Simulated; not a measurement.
C8H16I2NiO2 (triplet)

Input file:

```
crystal:
  periodic: [false, false, false]
  atoms:
    - {symbol: Ni, position_ang: [1.231324, -0.007147, 0.934178]}
    - {symbol: I, position_ang: [0.529517, 0.233455, 3.355343]}
    - {symbol: I, position_ang: [3.381140, -0.257251, -0.380046]}
    - {symbol: O, position_ang: [0.182093, 1.424650, 0.001311]}
    - {symbol: C, position_ang: [0.810850, 2.737745, 0.062120]}
    - {symbol: C, position_ang: [-0.348665, 3.720378, 0.094930]}
    - {symbol: C, position_ang: [-1.419999, 2.924737, 0.844648]}
    - {symbol: C, position_ang: [-1.245794, 1.537084, 0.257117]}
    - {symbol: H, position_ang: [1.477883, 2.827271, -0.807367]}
    - {symbol: H, position_ang: [1.413597, 2.781986, 0.986608]}
    - {symbol: H, position_ang: [-0.075968, 4.662228, 0.593525]}
    - {symbol: H, position_ang: [-0.685850, 3.959744, -0.927927]}
    - {symbol: H, position_ang: [-1.196822, 2.898950, 1.924292]}
    - {symbol: H, position_ang: [-2.438188, 3.317785, 0.705322]}
    - {symbol: H, position_ang: [-1.528004, 0.716441, 0.932406]}
    - {symbol: H, position_ang: [-1.767759, 1.423346, -0.709766]}
    - {symbol: O, position_ang: [0.040396, -1.422541, 0.159410]}
    - {symbol: C, position_ang: [0.245601, -2.739998, 0.746951]}
    - {symbol: C, position_ang: [-0.043420, -3.715927, -0.381948]}
    - {symbol: C, position_ang: [0.411251, -2.925019, -1.611100]}
    - {symbol: C, position_ang: [-0.086835, -1.529502, -1.286055]}
    - {symbol: H, position_ang: [-0.417896, -2.821555, 1.619845]}
    - {symbol: H, position_ang: [1.295699, -2.801119, 1.084041]}
    - {symbol: H, position_ang: [0.492915, -4.667472, -0.251914]}
    - {symbol: H, position_ang: [-1.122853, -3.936582, -0.439134]}
    - {symbol: H, position_ang: [1.511919, -2.917510, -1.679276]}
    - {symbol: H, position_ang: [0.003154, -3.309645, -2.557768]}
    - {symbol: H, position_ang: [0.505082, -0.717464, -1.732610]}
    - {symbol: H, position_ang: [-1.154361, -1.397068, -1.537116]}
basis:
  gaussian: {orbitals: def2-TZVP, fitting: {mean_field: def2-universal-jkfit}, initial_orbitals: start.molden}
magnetization: {spin_polarized: true, initial_magnetization: 2}
hamiltonian: {xc: pbe0, dispersion: d4}
scf: {omitted_lower_state_checks: [starts]}
output: {forces: true, orbitals: {seedname: orbitals}}
```

Run with:

```sh
dft run in.yaml --threads 2 --pin off --events-out ev --progress --plain --max-ram 32768MiB --backend cuda --devices 0, --max-vram 18GiB
```

Geometry: r2SCAN-D4/def2-SVP; core potentials replace the inner electrons of I.

Method: UKS PBE0-D4/def2-TZVP.

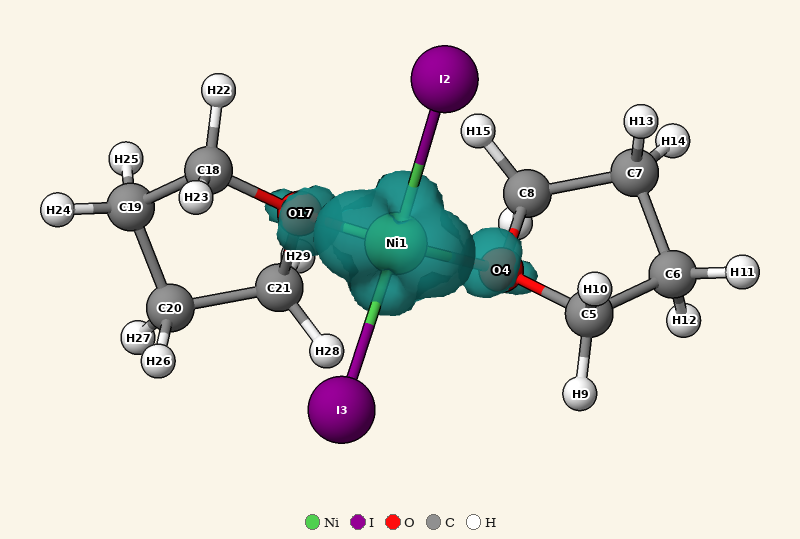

Figure 1. Isosurfaces of the spin density (α minus β) at +0.03 (teal) and −0.03 e/Å³ (pink), seen across its widest extent.

Describe the spin distribution.

Answer. The unpaired spin (2 electrons) lies mostly on Ni1 (about 1.7), I2 (about 0.1) and I3 (about 0.1), in electrons by Hirshfeld's partition. Only one sign reaches the isovalue.

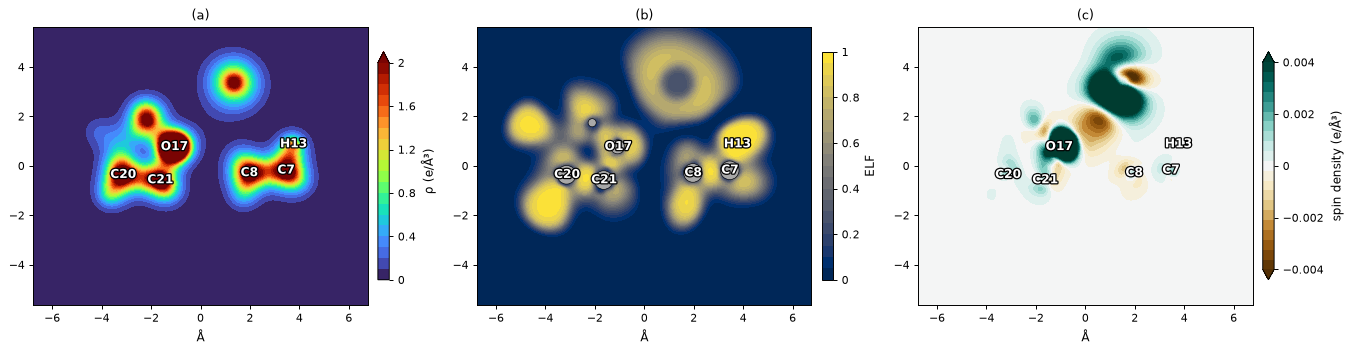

Figure 2. (a) electron density; (b) ELF; (c) spin density on the plane of atoms O17, C21 and C20. Grey discs cover the atomic cores in the ELF map.

What do the fields say about this system?

Answer.
- Atoms in the plane: C, H and O.
- C–O (1.45 Å): ρ is about 1.8 e/Å³ halfway, with its minimum of 1.6 e/Å³ about 0.5 Å from C; the ELF peaks at about 0.90 between the atoms: a shared but strongly polarised pair.
- C–C (1.52 Å): ρ at the midpoint is about 1.7 e/Å³; the ELF peaks at about 0.95 between the atoms (a covalent bond).
- C–H (1.10 Å): ρ is about 2 e/Å³ halfway; the ELF climbs to about 1 towards the hydrogen, as it does in any bond to H: a covalent bond by its length.

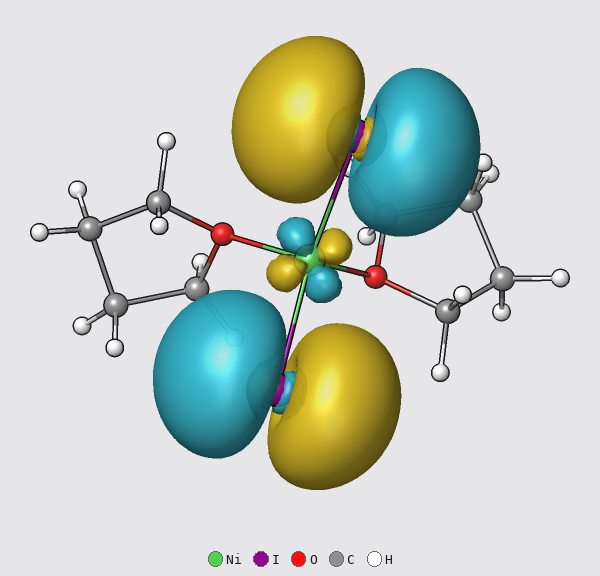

Figure 3. The HOMO−1 (α) at ±0.06 Å⁻³ᐟ² (yellow and cyan are the two phases), seen across its widest extent.

Where does this orbital lie, and at what energy?

Answer. By Hirshfeld shares it lies mainly on I2 (about 45 %) and I3 (about 45 %); largely a combination of lone pairs on I2 and I3. Its energy is −6.54 eV.

The PBE0-D4/def2-TZVP single point behind this (29 atoms in its input) took 28 s (wall time) on one NVIDIA H100 GPU, with 2 threads of AMD EPYC 7R13. The host and GPU were shared with other jobs. The program was a development build.
